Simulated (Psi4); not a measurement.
## Single-point calculation of CH2NOSi (part 1 of 2)

CH2NOSi, multiplicity 2, SMILES O=C=N[SiH2], computed with M06-2X/def2-SVP, UKS (Psi4 1.11).

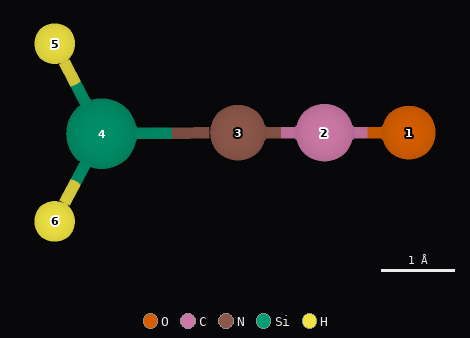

Fig. 1: The input geometry (ball-and-stick view, seen at a tilt; atoms are numbered from 1 in the order of the input). Bond lengths as drawn: C–N 1.19 Å, C–O 1.16 Å, H–Si 1.49 Å and N–Si 1.96 Å.

Input file (calc.py):
```python
import psi4

psi4.set_memory('1600 MB')
psi4.set_num_threads(1)
psi4.core.set_output_file('run.log', False)

with open('ch2nosi.xyz') as f:
    atoms = ''.join(f.readlines()[2:])
geom = psi4.geometry('0 2\n' + atoms + 'symmetry c1')

psi4.set_options({
    'basis': 'def2-SVP',
    'reference': 'uks',
})

psi4.set_options({'reference': 'uhf', 'stability_analysis': 'follow', 'max_attempts': 5})
psi4.energy('scf')
psi4.set_options({'reference': 'uks', 'stability_analysis': 'none', 'guess': 'read', 'guess_mix': False})

energy_value = psi4.energy('m06-2x', molecule=geom)
print(f'm06-2x energy: {energy_value:.10f} Eh')
for k, v in sorted(psi4.core.scalar_variables().items()):
    print(f'{k:45s} {v:18.10f}')
```

File ch2nosi.xyz:
```
6
CH2NOSi
O      1.224646    -2.157181     1.783583
C      0.783446    -1.309281     1.118583
N      0.351246    -0.416381     0.452383
Si    -0.683300     0.591600    -0.875300
H      0.261300     1.214200    -1.839100
H     -1.490500     1.618700    -0.166800
```

Launched with:
```bash
python calc.py
```

The program's output:
```
=> Loading Basis Set <=

    Name: DEF2-SVP
    Role: ORBITAL
    Keyword: BASIS

         ---------------------------------------------------------
                                   SCF
                              UHF Reference
                        1 Threads,   1525 MiB Core
         ---------------------------------------------------------

  ==> Geometry <==

    Molecular point group: c1
    Full point group: C1

    Geometry (in Angstrom), charge = 0, multiplicity = 2:

       Center              X                  Y                   Z               Mass
    ------------   -----------------  -----------------  -----------------  -----------------
         O            1.036391727121    -1.648229660533     1.481096051414    15.994914619570
         C            0.595191727121    -0.800329660533     0.816096051414    12.000000000000
         N            0.162991727121     0.092570339467     0.149896051414    14.003074004430
         SI          -0.871554272879     1.100551339467    -1.177786948586    27.976926534650
         H            0.073045727121     1.723151339467    -2.141586948586     1.007825032230
         H           -1.678754272879     2.127651339467    -0.469286948586     1.007825032230

  Running in c1 symmetry.

  Rotational constants: A =      3.61099  B =      0.07573  C =      0.07525 [cm^-1]
  Rotational constants: A = 108254.69060  B =   2270.24910  C =   2255.98169 [MHz]
  Nuclear repulsion =  123.635269748187469

  Charge       = 0
  Multiplicity = 2
  Electrons    = 37
  Nalpha       = 19
  Nbeta        = 18

  ==> Algorithm <==

  SCF Algorithm Type is DF.
  DIIS enabled.
  MOM disabled.
  Fractional occupation disabled.
  Guess Type is SAD.
  Energy threshold   = 1.00e-06
  Density threshold  = 1.00e-06
  Integral threshold = 1.00e-12

  ==> Primary Basis <==

  Basis Set: DEF2-SVP
    Blend: DEF2-SVP
    Number of shells: 32
    Number of basis functions: 70
    Number of Cartesian functions: 74
    Spherical Harmonics?: true
    Max angular momentum: 2

   => Loading Basis Set <=

    Name: (DEF2-SVP AUX)
    Role: JKFIT
    Keyword: DF_BASIS_SCF

  ==> Integral Setup <==

  DFHelper Memory: AOs need 0.016 GiB; user supplied 1.118 GiB.
  SCF_SUBTYPE=INCORE selected. In-core MEM_DF algorithm will be used.
  Using in-core AOs.

  ==> MemDFJK: Density-Fitted J/K Matrices <==

    J tasked:                   Yes
    K tasked:                   Yes
    wK tasked:                   No
    Memory [MiB]:              1144
    Algorithm:                 Core
    Schwarz Cutoff:           1E-12
    Mask sparsity (%):       5.1429
    Fitting Condition:        1E-10

   => Auxiliary Basis Set <=

  Basis Set: (DEF2-SVP AUX)
    Blend: DEF2-UNIVERSAL-JKFIT
    Number of shells: 125
    Number of basis functions: 393
    Number of Cartesian functions: 470
    Spherical Harmonics?: true
    Max angular momentum: 4

  Minimum eigenvalue in the overlap matrix is 3.2003707086E-03.
  Reciprocal condition number of the overlap matrix is 8.0936898491E-04.
    Using symmetric orthogonalization.

  ==> Pre-Iterations <==

  SCF Guess: Superposition of Atomic Densities via on-the-fly atomic UHF (no occupation information).

   -------------------------
    Irrep   Nso     Nmo
   -------------------------
     A         70      70
   -------------------------
    Total      70      70
   -------------------------

  ==> Iterations <==

                           Total Energy        Delta E     RMS |[F,P]|

   @DF-UHF iter SAD:  -455.87873129298765   -4.55879e+02   0.00000e+00
   @DF-UHF iter   1:  -456.95138488112349   -1.07265e+00   6.15021e-03 DIIS/ADIIS
   @DF-UHF iter   2:  -457.00957021694933   -5.81853e-02   3.75955e-03 DIIS/ADIIS
   @DF-UHF iter   3:  -457.03612081604700   -2.65506e-02   5.74219e-04 DIIS/ADIIS
   @DF-UHF iter   4:  -457.03749027755367   -1.36946e-03   2.16826e-04 DIIS/ADIIS
   @DF-UHF iter   5:  -457.03767827584193   -1.87998e-04   8.16678e-05 DIIS
   @DF-UHF iter   6:  -457.03771138666292   -3.31108e-05   3.12807e-05 DIIS
   @DF-UHF iter   7:  -457.03771860108071   -7.21442e-06   1.07512e-05 DIIS
   @DF-UHF iter   8:  -457.03771984032085   -1.23924e-06   4.52649e-06 DIIS
   @DF-UHF iter   9:  -457.03772008562254   -2.45302e-07   1.64990e-06 DIIS
   @DF-UHF iter  10:  -457.03772011874503   -3.31225e-08   6.92534e-07 DIIS
  Energy and wave function converged.

    Wavefunction stable under totally symmetric rotations.
    Lowest totally symmetric eigenvalue: 0.127791
    Lowest UHF->UHF stability eigenvalues:
       A 0.127791

    Stability analysis over.

  ==> Post-Iterations <==

   @Spin Contamination Metric:   3.423567111E-03
   @S^2 Expected:                7.500000000E-01
   @S^2 Observed:                7.534235671E-01
   @S   Expected:                5.000000000E-01
   @S   Observed:                5.000000000E-01

    Orbital Energies [Eh]
    ---------------------

    Alpha Occupied:

       1A    -68.841629     2A    -20.579426     3A    -15.572636
       4A    -11.388604     5A     -6.206193     6A     -4.321969
       7A     -4.312639     8A     -4.312284     9A     -1.428053
      10A     -1.210782    11A     -0.791934    12A     -0.703295
      13A     -0.635159    14A     -0.630029    15A     -0.625936
      16A     -0.534316    17A     -0.455374    18A     -0.425385
      19A     -0.363008

    Alpha Virtual:

      20A      0.108235    21A      0.150421    22A      0.179115
      23A      0.223876    24A      0.271248    25A      0.284520
      26A      0.312281    27A      0.430869    28A      0.453450
      29A      0.494534    30A      0.590003    31A      0.599815
      32A      0.602433    33A      0.640730    34A      0.651728
      35A      0.677708    36A      0.712838    37A      0.763029
      38A      0.815176    39A      0.987052    40A      1.088840
      41A      1.099589    42A      1.149830    43A      1.161458
      44A      1.251165    45A      1.363485    46A      1.385279
      47A      1.453311    48A      1.556113    49A      1.671408
      50A      1.779035    51A      1.820313    52A      1.828503
      53A      1.829766    54A      1.884312    55A      1.906001
      56A      1.922231    57A      1.944615    58A      2.264755
      59A      2.434269    60A      2.547570    61A      2.554999
      62A      2.917338    63A      2.936721    64A      3.034008
      65A      3.034102    66A      3.148833    67A      3.757877
      68A      3.833118    69A      3.842266    70A      4.250733

    Beta Occupied:

       1A    -68.835388     2A    -20.578159     3A    -15.571820
       4A    -11.388212     5A     -6.196502     6A     -4.308696
       7A     -4.308338     8A     -4.300189     9A     -1.425689
      10A     -1.206403    11A     -0.763718    12A     -0.698066
      13A     -0.629123    14A     -0.623901    15A     -0.609453
      16A     -0.520358    17A     -0.430499    18A     -0.423653

    Beta Virtual:

      19A      0.018776    20A      0.136066    21A      0.183146
      22A      0.192997    23A      0.234883    24A      0.280456
      25A      0.293890    26A      0.322760    27A      0.436051
      28A      0.465192    29A      0.557328    30A      0.610962
      31A      0.624080    32A      0.625702    33A      0.649626
      34A      0.678985    35A      0.700030    36A      0.732934
      37A      0.794407    38A      0.826690    39A      0.997565
      40A      1.091589    41A      1.112248    42A      1.155130
      43A      1.163833    44A      1.253695    45A      1.368629
      46A      1.386056    47A      1.456296    48A      1.558608
      49A      1.680505    50A      1.787132    51A      1.825830
      52A      1.830527    53A      1.831670    54A      1.887283
      55A      1.908986    56A      1.926653    57A      1.951180
      58A      2.271823    59A      2.440568    60A      2.548655
      61A      2.556786    62A      2.918047    63A      2.939264
      64A      3.037044    65A      3.037155    66A      3.150109
      67A      3.758904    68A      3.833604    69A      3.844693
      70A      4.251556

    Final Occupation by Irrep:
              A
    DOCC [    18 ]
    SOCC [     1 ]
    NA   [    19 ]
    NB   [    18 ]

  @DF-UHF Final Energy:  -457.03772011874503

   => Energetics <=

    Nuclear Repulsion Energy =            123.6352697481874685
    One-Electron Energy =                -875.1892166890183944
    Two-Electron Energy =                 294.5162268220858550
    Total Energy =                       -457.0377201187450282

  UHF NO Occupations:
  HONO-2 :   17  A 1.9996973
  HONO-1 :   18  A 1.9987395
  HONO-0 :   19  A 1.0000000
  LUNO+0 :   20  A 0.0012605
  LUNO+1 :   21  A 0.0003027
  LUNO+2 :   22  A 0.0000693
  LUNO+3 :   23  A 0.0000335

Computation Completed

Properties will be evaluated at   0.000000,   0.000000,   0.000000 [a0]

Properties computed using the SCF density matrix

 Multipole Moments:

 ------------------------------------------------------------------------------------
     Multipole            Electronic (a.u.)      Nuclear  (a.u.)        Total (a.u.)
 ------------------------------------------------------------------------------------

 L = 1.  Multiply by 2.5417464519 to convert [e a0] to [Debye]
 Dipole X            :          0.6781014           -1.5197973           -0.8416959
 Dipole Y            :         -2.6957520            3.6258148            0.9300628
 Dipole Z            :          1.3607749           -2.4666106           -1.1058357
 Magnitude           :                                                    1.6722265

 ------------------------------------------------------------------------------------

	total time  =          3 seconds =       0.05 minutes

   => Loading Basis Set <=

    Name: DEF2-SVP
    Role: ORBITAL
    Keyword: BASIS

         ---------------------------------------------------------
                                   SCF
                              UKS Reference
                        1 Threads,   1525 MiB Core
         ---------------------------------------------------------

  ==> Geometry <==

    Molecular point group: c1
    Full point group: C1

    Geometry (in Angstrom), charge = 0, multiplicity = 2:
```

Cost: the Psi4 run behind this (6 atoms in its input) took 14 s of wall time on one thread of Intel Xeon Platinum 8259CL (Skylake/Cascade Lake). The host was shared with other jobs.
